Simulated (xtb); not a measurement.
**GFN2-xTB run of C2H9GeNSi (SMILES C=[CH][GeH2][NH][SiH3])**

Aim: a structure relaxation of C2H9GeNSi. 

The results are computed with xtb 6.7.1.

1 further run of the same task is left out (set aside as unsound or not needed).

**1. Starting point**

C2H9GeNSi has 14 atoms, charge 0, and is taken as a singlet. SMILES: `C=[CH][GeH2][NH][SiH3]`. All atoms were displaced at random from a relaxed shape. The run starts from this shape.

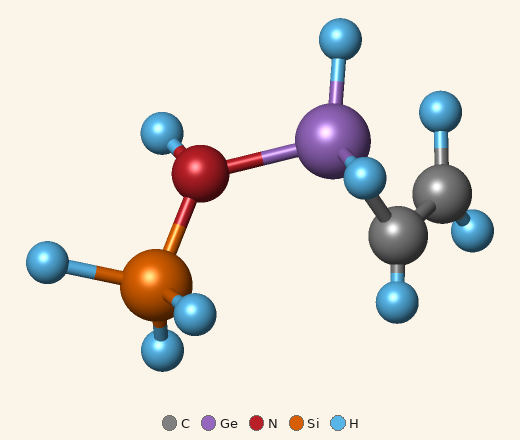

Viewed from a chosen angle; carbon grey, germanium purple, nitrogen red, silicon orange, hydrogen blue.

**2. A geometry optimisation at GFN2-xTB**

xcontrol reads:

```
$opt
   hessian=swart
$end
```

geom.xyz reads:

```xyz
14
C2H9GeNSi
C     -1.44033     0.51950     2.29316
C     -0.40339     0.79296     1.37171
Ge     0.64394    -0.85491     0.71045
N      0.38744    -0.94999    -1.17473
Si     0.61708     0.33707    -2.26038
H     -2.06651     1.20439     2.64770
H     -1.67317    -0.56092     2.63462
H     -0.32030     1.67130     1.07830
H      0.37328    -2.15878     1.26374
H      2.01890    -0.36038     0.79237
H     -0.37108    -1.57873    -1.42050
H      2.05971     0.74991    -2.06802
H     -0.24559     1.32107    -2.30843
H      0.59442    -0.42300    -3.63917
```

On the command line:

```bash
$ xtb -o tight -c 0 --input xcontrol --gfn 2 -- geom.xyz > geom.out
```

Output:

```text
* xtb version 6.7.1
[...]
          :  # basis functions                  41          :
[...]
          :  # electrons                        30          :
[...]
          :  Hamiltonian                  GFN2-xTB          :
[...]
          :  net charge                          0          :
          :  unpaired electrons                  0          :
[...]
   *** convergence criteria satisfied after 13 iterations ***
[...]
   *** GEOMETRY OPTIMIZATION CONVERGED AFTER 16 ITERATIONS ***
[...]
   *** convergence criteria satisfied after 3 iterations ***
[...]
         ::                     SUMMARY                     ::
         :::::::::::::::::::::::::::::::::::::::::::::::::::::
         :: total energy             -15.425245129989 Eh    ::
         :: gradient norm              0.000351079490 Eh/a0 ::
         :: HOMO-LUMO gap              3.923703991605 eV    ::
         ::.................................................::
         :: SCC energy               -15.618098645304 Eh    ::
         :: -> isotropic ES            0.022696125858 Eh    ::
         :: -> anisotropic ES          0.004318146996 Eh    ::
         :: -> anisotropic XC          0.008597427380 Eh    ::
         :: -> dispersion             -0.009558466402 Eh    ::
         :: repulsion energy           0.192853515314 Eh    ::
         :: add. restraining           0.000000000000 Eh    ::
         :: total charge               0.000000000000 e     ::
         :::::::::::::::::::::::::::::::::::::::::::::::::::::
[...]
        15        2.0000           -0.3728558             -10.1459 (HOMO)
        16                         -0.2286623              -6.2222 (LUMO)
[...]
     #   Z          covCN         q      C6AA      α(0)
     1   6 C        2.853    -0.072    29.795     8.946
     2   6 C        2.795    -0.080    29.973     8.968
     3  32 Ge       3.734     0.172   168.248    23.285
     4   7 N        2.513    -0.406    30.578     8.212
     5  14 Si       3.691     0.484    97.608    18.924
     6   1 H        0.926     0.040     2.448     2.447
     7   1 H        0.926     0.044     2.401     2.423
     8   1 H        0.925     0.040     2.451     2.448
     9   1 H        0.936    -0.028     3.582     2.959
    10   1 H        0.937    -0.028     3.587     2.961
    11   1 H        0.862     0.148     1.417     1.864
    12   1 H        0.919    -0.098     5.497     3.667
    13   1 H        0.916    -0.107     5.805     3.769
    14   1 H        0.918    -0.110     5.911     3.803
[...]
molecular dipole:
                 x           y           z       tot (Debye)
 q only:       -0.174       0.098       0.027
   full:       -0.466       0.173       0.178       1.342
molecular quadrupole (traceless):
[...]
          | TOTAL ENERGY              -15.425245129989 Eh   |
          | GRADIENT NORM               0.000351079490 Eh/α |
          | HOMO-LUMO GAP               3.923703991605 eV   |
           -------------------------------------------------
[...]
```

Standard error:

```text
normal termination of xtb
```

It took 0.35 s on 1 thread of Intel Xeon at 2.50GHz (Skylake/Cascade Lake), shared host.

Step by step:

```
step  energy from the first frame kept (eV)
   0                                 0.0000
   1                                -1.4086
   2                                -1.6207
   3                                -1.7060
   4                                -1.7301
   5                                -1.7492
   6                                -1.7560
   7                                -1.7599
   8                                -1.7611
   9                                -1.7617
  10                                -1.7620
  11                                -1.7622
  12                                -1.7623
  13                                -1.7624
  14                                -1.7624
  15                                -1.7624
```

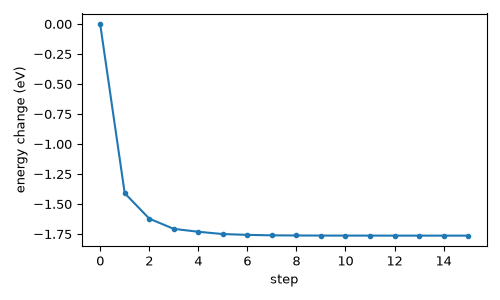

Energy along the run.

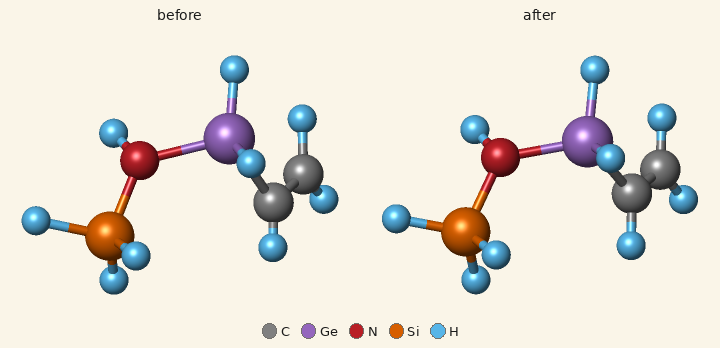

Before and after, at one scale.

After the run. Bond lengths: C1–C2 1.323 Å, C2–Ge3 1.956 Å, Ge3–N4 1.826 Å, N4–Si5 1.731 Å, C1–H6 1.080 Å, C1–H7 1.080 Å, C2–H8 1.084 Å, Ge3–H9 1.507 Å, Ge3–H10 1.504 Å, N4–H11 1.008 Å, Si5–H12 1.462 Å, Si5–H13 1.473 Å, Si5–H14 1.464 Å. Some angles: C1–C2–Ge3 124.5°, C2–Ge3–N4 111.8°, Ge3–N4–Si5 124.8°, C1–C2–H8 119.2°, Ge3–C2–H8 116.3°, C2–C1–H6 122.8°, C2–C1–H7 121.2°, C2–Ge3–H9 111.6°, C2–Ge3–H10 111.2°, N4–Ge3–H9 106.0°.

**3. Summary of results**

At GFN2-xTB:

```
                      quantity          value
       total energy at the end   -15.42525 Eh
                 dipole moment         1.34 D
                   HOMO energy      -10.15 eV
                   LUMO energy       -6.22 eV
                 HOMO–LUMO gap        3.92 eV
             dispersion energy  -25.10 kJ/mol
mean polarisability (D4 model)     94.7 bohr³
```

**Reading.** At the final geometry: Bond lengths: C1–C2 1.323 Å, C2–Ge3 1.956 Å, Ge3–N4 1.826 Å, N4–Si5 1.731 Å, C1–H6 1.080 Å, C1–H7 1.080 Å, C2–H8 1.084 Å, Ge3–H9 1.507 Å, Ge3–H10 1.504 Å, N4–H11 1.008 Å, Si5–H12 1.462 Å, Si5–H13 1.473 Å, Si5–H14 1.464 Å. Some angles: C1–C2–Ge3 124.5°, C2–Ge3–N4 111.8°, Ge3–N4–Si5 124.8°, C1–C2–H8 119.2°, Ge3–C2–H8 116.3°, C2–C1–H6 122.8°, C2–C1–H7 121.2°, C2–Ge3–H9 111.6°, C2–Ge3–H10 111.2°, N4–Ge3–H9 106.0°. The optimisation took 16 steps and changed the energy by -1.762 eV.
